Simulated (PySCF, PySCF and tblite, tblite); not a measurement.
**C₅H₁₀NS−: a path driven as pyramidal inversion, and NMR exchange**

Aim: the barrier and rate of pyramidal inversion in C₅H₁₀NS− (`[S-]C[C@H]1CCNC1`), and what it does to NMR lines.

Programs: PySCF 2.14.0 with density-fitted response routines of our own, and tblite 0.8.0. All values are computed, except where a source is named. Atoms count from 0 throughout.

### Step 1. The molecule as given

17 atoms, charge -1, multiplicity 1; geometry from: force field or distance geometry start.

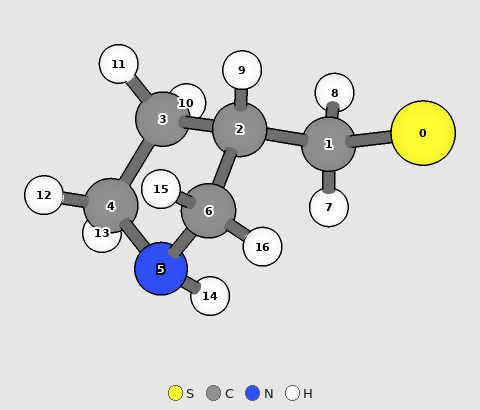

The starting geometry (sulfur yellow, carbon grey, nitrogen blue, hydrogen white), atoms numbered.

### Step 2. GFN2-xTB relaxation, start minimum

Job settings and geometry (Å):

```
{"job": {"xc": "GFN2-xTB", "basis": "xTB", "kind": "relax"}, "charge": -1, "multiplicity": 1}
S      3.119200    -1.014900    -0.415700
C      1.775600     0.243600    -0.243100
C      0.569400    -0.370100     0.499500
C     -0.422300     0.744800     0.904300
C     -1.598500     0.639400    -0.042600
N     -1.243600    -0.342800    -1.076300
C     -0.314700    -1.261400    -0.384800
H      1.476100     0.666300    -1.192200
H      2.150200     1.089500     0.353400
H      0.883100    -0.911000     1.396800
H      0.028000     1.732600     0.888900
H     -0.774400     0.557100     1.939000
H     -2.500900     0.307600     0.490900
H     -1.824500     1.609300    -0.506900
H     -0.670200     0.137600    -1.777100
H     -0.904300    -1.950500     0.253800
H      0.244900    -1.865000    -1.097800
```

Started as:

```sh
OMP_NUM_THREADS=1 python ens_run.py task.json out
```

The driver reads the study from task.json and runs its stages one after another.

Log:

```text
step      E/eV     max force
  0    -603.35934    1.334
  1    -603.41771    0.525
  2    -603.43685    0.366
  3    -603.45436    0.416
  4    -603.46474    0.342
  5    -603.47237    0.257
  6    -603.47583    0.155
  7    -603.47880    0.197
  8    -603.48087    0.167
  9    -603.48251    0.108
 10    -603.48394    0.098
 11    -603.48548    0.153
 12    -603.48721    0.183
 13    -603.48910    0.137
 14    -603.49101    0.148
 15    -603.49292    0.133
 16    -603.49463    0.131
 17    -603.49598    0.107
 18    -603.49698    0.077
 19    -603.49777    0.088
 20    -603.49861    0.087
 21    -603.49969    0.095
 22    -603.50091    0.087
 23    -603.50199    0.087
 24    -603.50278    0.072
 25    -603.50336    0.055
 26    -603.50387    0.049
 27    -603.50449    0.067
 28    -603.50528    0.087
 29    -603.50632    0.092
 30    -603.50762    0.084
 31    -603.50890    0.084
 32    -603.50992    0.065
 33    -603.51076    0.060
 34    -603.51162    0.059
 35    -603.51261    0.070
 36    -603.51368    0.075
 37    -603.51460    0.068
 38    -603.51520    0.046
 39    -603.51554    0.048
 40    -603.51575    0.035
 41    -603.51590    0.033
 42    -603.51606    0.030
 43    -603.51622    0.032
 44    -603.51635    0.026
 45    -603.51647    0.028
 46    -603.51660    0.033
 47    -603.51672    0.034
 48    -603.51684    0.031
 49    -603.51697    0.025
 50    -603.51709    0.023
 51    -603.51719    0.022
 52    -603.51729    0.026
 53    -603.51738    0.026
 54    -603.51745    0.021
 55    -603.51751    0.016
 56    -603.51757    0.017
 57    -603.51763    0.021
 58    -603.51769    0.018
 59    -603.51775    0.017
 60    -603.51779    0.018
 61    -603.51784    0.017
 62    -603.51791    0.019
 63    -603.51802    0.029
 64    -603.51818    0.034
 65    -603.51835    0.030
 66    -603.51853    0.033
 67    -603.51872    0.034
 68    -603.51894    0.039
 69    -603.51915    0.039
 70    -603.51929    0.024
 71    -603.51937    0.022
 72    -603.51942    0.022
 73    -603.51948    0.019
 74    -603.51954    0.018
 75    -603.51962    0.025
 76    -603.51973    0.031
 77    -603.51989    0.032
 78    -603.52011    0.040
 79    -603.52031    0.033
 80    -603.52046    0.028
 81    -603.52057    0.025
 82    -603.52065    0.023
 83    -603.52073    0.021
 84    -603.52079    0.014
 85    -603.52081    0.011
 86    -603.52082    0.007
 87    -603.52083    0.006
 88    -603.52083    0.005
 89    -603.52084    0.003
 90    -603.52084    0.002
```

Hardware: 1 thread of Intel Xeon Platinum 8375C at 2.90GHz, shared host.

Gain 0.162 eV; displacement 0.21 Å root mean square.

### Step 3. Relaxed scan, inversion

Job settings and geometry (Å):

```
{"job": {"xc": "GFN2-xTB", "basis": "xTB", "coordinate": [["t", [14, 4, 6, 5], 0.3333333333333333], ["t", [4, 6, 14, 5], 0.3333333333333333], ["t", [6, 14, 4, 5], 0.3333333333333333]], "kind": "drive"}, "charge": -1, "multiplicity": 1}
S      2.909374    -1.193035    -0.589851
C      1.820144     0.172423    -0.134707
C      0.535698    -0.313217     0.540685
C     -0.434284     0.841526     0.868805
C     -1.664479     0.569027    -0.022179
N     -1.236164    -0.328790    -1.085233
C     -0.274142    -1.202856    -0.418511
H      1.566970     0.745663    -1.040973
H      2.355005     0.850095     0.547677
H      0.817793    -0.873528     1.436044
H      0.020231     1.802239     0.613752
H     -0.705635     0.867308     1.925640
H     -2.434490     0.042955     0.555505
H     -2.108301     1.479392    -0.433875
H     -0.720272     0.212773    -1.776438
H     -0.840564    -1.961306     0.133828
H      0.386119    -1.698639    -1.130077
```

Log:

```text
point  coordinate     E/eV
  0    -31.800     -603.44870
  1    -22.000     -603.28607
  2    -11.000     -603.14966
  3      0.000     -603.10563
  4     10.900     -603.15807
  5     21.200     -603.25327
  6     30.500     -603.33383
  7     38.500     -603.36124
```

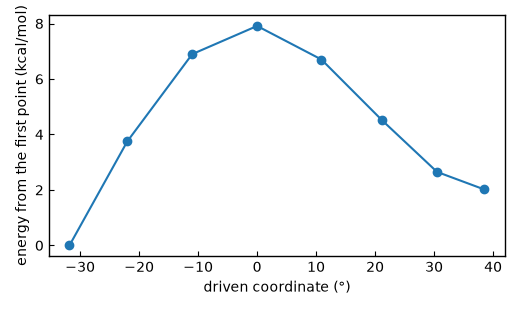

Energy along the scan.

### Step 4. Nudged elastic band, leg 1

The job, as its differences from that of step 3:

```diff
@@ -1,2 +1,2 @@
-{"job": {"xc": "GFN2-xTB", "basis": "xTB", "coordinate": [["t", [14, 4, 6, 5], 0.3333333333333333], ["t", [4, 6, 14, 5], 0.3333333333333333], ["t", [6, 14, 4, 5], 0.3333333333333333]], "kind": "drive"}, "charge": -1, "multiplicity": 1}
+{"job": {"xc": "GFN2-xTB", "basis": "xTB", "kind": "neb"}, "charge": -1, "multiplicity": 1}
 S      2.909374    -1.193035    -0.589851
```

Log:

```text
image   E - E0 / eV
  0       0.0000
  1       0.1216
  2       0.1551
  3       0.1365
  4       0.1135
  5       0.0686
  6       0.0420
```

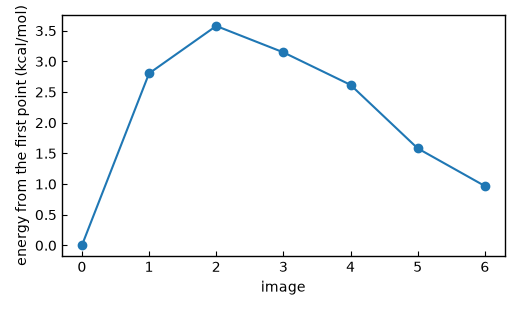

Energy along the band.

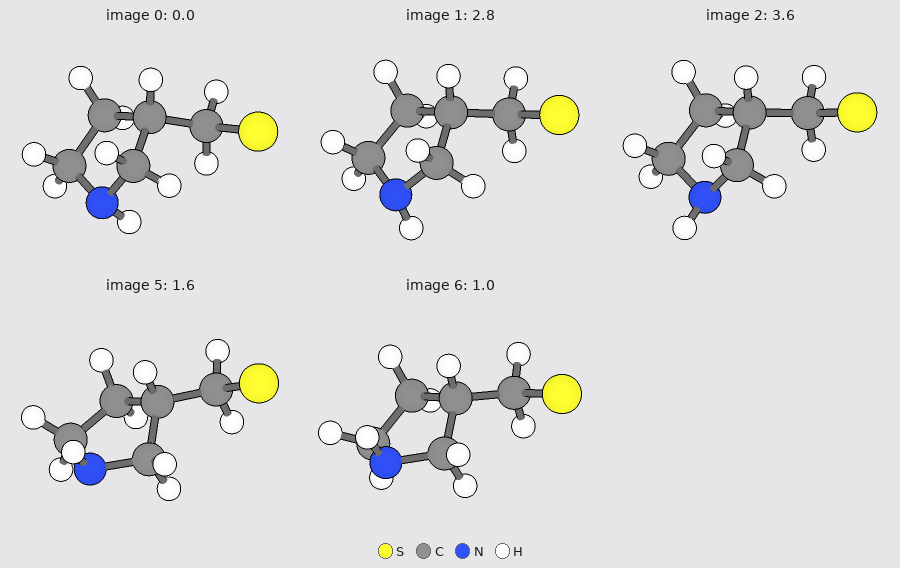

Images along the band, with energies in kcal/mol.

### Step 5. Saddle search, leg 1

Job settings and geometry (Å):

```
{"job": {"xc": "GFN2-xTB", "basis": "xTB", "kind": "saddle"}, "charge": -1, "multiplicity": 1}
S      3.013997    -1.273877    -0.270257
C      1.936085     0.146034     0.016436
C      0.554390    -0.291397     0.500135
C     -0.380753     0.895272     0.821684
C     -1.638192     0.630321    -0.008103
N     -1.126326    -0.100503    -1.148081
C     -0.192128    -1.068526    -0.591714
H      1.831552     0.719148    -0.914897
H      2.395561     0.800661     0.772482
H      0.698836    -0.928692     1.377724
H      0.088056     1.827667     0.502873
H     -0.607924     0.970804     1.886326
H     -2.364134     0.041303     0.588003
H     -2.135914     1.548340    -0.339022
H     -1.862097    -0.550420    -1.685222
H     -0.712582    -1.939943    -0.154723
H      0.501573    -1.426191    -1.353645
```

Log:

```text
step      E/eV     max force
  0    -603.36572   0.0116
  1    -603.36389   0.0168
  2    -603.36146   0.0275
  3    -603.35887   0.0248
  4    -603.35609   0.0347
  5    -603.35313   0.0269
  6    -603.35008   0.0211
  7    -603.34675   0.0310
  8    -603.34331   0.0315
  9    -603.33977   0.0352
 10    -603.33618   0.0375
 11    -603.33269   0.0271
 12    -603.32908   0.0394
 13    -603.32561   0.0424
 14    -603.32229   0.0455
 15    -603.31921   0.0463
 16    -603.31375   0.0845
 17    -603.30876   0.1596
 18    -603.31328   0.0122
 19    -603.31105   0.0422
 20    -603.31238   0.0124
 21    -603.31154   0.0110
 22    -603.31049   0.0177
 23    -603.30961   0.0196
 24    -603.30892   0.0193
 25    -603.30824   0.0301
 26    -603.30804   0.0209
 27    -603.30806   0.0090
 28    -603.30806   0.0017
lowest wavenumbers (cm-1): -89.5 79.5 128.3 191.7 315.6 383.6
```

Hardware: 1 thread of Intel Xeon Platinum 8375C at 2.90GHz, shared host.

Point group C1; 1 imaginary mode, 90i cm⁻¹, carried by C4, N5, H13, H12. It was not shown to link both ends.

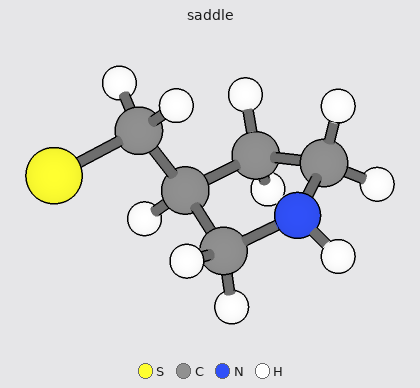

The saddle point.

### Step 6. Saddle search, leg 1

Job settings and geometry (Å):

```
{"job": {"xc": "GFN2-xTB", "basis": "xTB", "kind": "saddle"}, "charge": -1, "multiplicity": 1}
S      2.966452    -1.156551    -0.536594
C      1.857822     0.191312    -0.072524
C      0.558580    -0.322850     0.551961
C     -0.417061     0.822301     0.906780
C     -1.618019     0.657599    -0.047448
N     -1.162568    -0.270708    -1.025579
C     -0.211667    -1.180390    -0.462694
H      1.618646     0.783171    -0.967749
H      2.372334     0.850160     0.644156
H      0.822105    -0.911733     1.435524
H      0.069294     1.787002     0.745355
H     -0.732699     0.775795     1.950882
H     -2.493805     0.265043     0.517417
H     -1.922643     1.606562    -0.503709
H     -1.465144    -0.285797    -1.975598
H     -0.717512    -2.024904     0.046793
H      0.475886    -1.586011    -1.206973
```

Log:

```text
step      E/eV     max force
  0    -603.10563   0.0294
  1    -603.11141   0.0926
  2    -603.10864   0.0275
  3    -603.11156   0.0453
  4    -603.11388   0.0578
  5    -603.11644   0.0430
  6    -603.12065   0.0435
  7    -603.12531   0.0776
  8    -603.13089   0.0763
  9    -603.13801   0.1143
 10    -603.14531   0.1205
 11    -603.15256   0.1182
 12    -603.15619   0.1761
 13    -603.15820   0.0426
 14    -603.15712   0.2177
 15    -603.15870   0.0222
 16    -603.15889   0.0097
 17    -603.15889   0.0014
lowest wavenumbers (cm-1): -601.6 78.2 121.0 129.8 199.7 320.1
```

Hardware: 1 thread of Intel Xeon Platinum 8375C at 2.90GHz, shared host.

Point group C1; 1 imaginary mode, 602i cm⁻¹, carried by H14, N5. Steps downhill from it reached both ends.

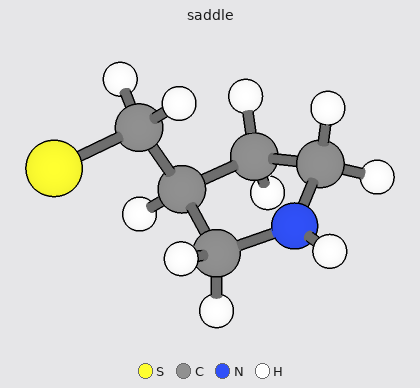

The saddle point.

### Step 7. Shieldings, start: PBE0/pcSseg-1

Job settings and geometry (Å):

```
{"job": {"kind": "nmr", "xc": "PBE0", "basis": "pcSseg-1", "pop": false}, "charge": -1, "multiplicity": 1}
S      2.909374    -1.193035    -0.589851
C      1.820144     0.172423    -0.134707
C      0.535698    -0.313217     0.540685
C     -0.434284     0.841526     0.868805
C     -1.664479     0.569027    -0.022179
N     -1.236164    -0.328790    -1.085233
C     -0.274142    -1.202856    -0.418511
H      1.566970     0.745663    -1.040973
H      2.355005     0.850095     0.547677
H      0.817793    -0.873528     1.436044
H      0.020231     1.802239     0.613752
H     -0.705635     0.867308     1.925640
H     -2.434490     0.042955     0.555505
H     -2.108301     1.479392    -0.433875
H     -0.720272     0.212773    -1.776438
H     -0.840564    -1.961306     0.133828
H      0.386119    -1.698639    -1.130077
```

Log:

```text
coarse grid: 14320 points
cycle   1  E = -648.8781748978  dE =  7.590e-01  |g| = 5.292e-01  |ddm| = 3.683e+00
cycle   2  E = -648.8825961116  dE = -4.421e-03  |g| = 5.727e-01  |ddm| = 2.311e+00
cycle   3  E = -648.9758582481  dE = -9.326e-02  |g| = 4.941e-02  |ddm| = 1.289e+00
cycle   4  E = -648.9761635107  dE = -3.053e-04  |g| = 2.838e-02  |ddm| = 7.648e-02
cycle   5  E = -648.9763334624  dE = -1.700e-04  |g| = 7.680e-03  |ddm| = 3.778e-02
cycle   6  E = -648.9763457906  dE = -1.233e-05  |g| = 1.300e-03  |ddm| = 1.000e-02
cycle   7  E = -648.9763461678  dE = -3.772e-07  |g| = 4.928e-04  |ddm| = 1.819e-03
final grid: 132504 points
cycle   8  E = -649.0207437071  dE = -4.302e-05  |g| = 9.558e-03  |ddm| = 3.334e-02
cycle   9  E = -649.0207239874  dE =  1.972e-05  |g| = 1.297e-02  |ddm| = 2.496e-02
cycle  10  E = -649.0207666944  dE = -4.271e-05  |g| = 8.248e-04  |ddm| = 1.661e-02
cycle  11  E = -649.0207668575  dE = -1.631e-07  |g| = 2.999e-04  |ddm| = 1.716e-03
cycle  12  E = -649.0207668785  dE = -2.101e-08  |g| = 6.237e-05  |ddm| = 3.318e-04
cycle  13  E = -649.0207668794  dE = -8.361e-10  |g| = 2.032e-05  |ddm| = 9.289e-05
converged SCF energy = -649.0207668794

GIAO shielding tensors (ppm)
atom      isotropic    diamagn.    paramagn.     s11        s22        s33       span
  0 S      635.463    1056.571    -421.109    404.919    562.322    939.148    534.228
  1 C      138.829     242.190    -103.361    106.681    139.085    170.720     64.038
  2 C      133.817     246.240    -112.422    110.380    125.063    166.009     55.629
  3 C      150.295     249.163     -98.867    124.276    155.679    170.931     46.655
  4 C      132.085     245.852    -113.768     90.114    137.580    168.561     78.446
  5 N      211.682     321.521    -109.839    178.772    223.245    233.030     54.258
  6 C      129.864     246.175    -116.311     95.026    131.526    163.039     68.013
  7 H       29.018      30.447      -1.429     22.740     29.584     34.730     11.989
  8 H       28.537      29.972      -1.435     20.947     30.100     34.564     13.616
  9 H       29.972      32.221      -2.249     25.749     28.855     35.311      9.563
 10 H       31.071      31.878      -0.807     26.178     30.684     36.350     10.172
 11 H       30.214      31.637      -1.424     25.941     28.160     36.540     10.599
 12 H       29.388      30.023      -0.635     23.327     28.215     36.621     13.294
 13 H       28.900      29.936      -1.036     23.852     27.263     35.586     11.734
 14 H       31.038      33.683      -2.645     24.059     28.947     40.109     16.050
 15 H       29.868      31.074      -1.205     23.816     29.181     36.608     12.791
 16 H       26.075      28.936      -2.861     19.456     25.783     32.987     13.531
```

Run time: 25 s. Hardware: 1 thread of Intel Xeon Platinum 8375C at 2.90GHz, shared host; peak memory 0.81 GiB.

In short: HOMO 0.41 eV, LUMO 4.68 eV.

(Continued in part 2 of 2.)
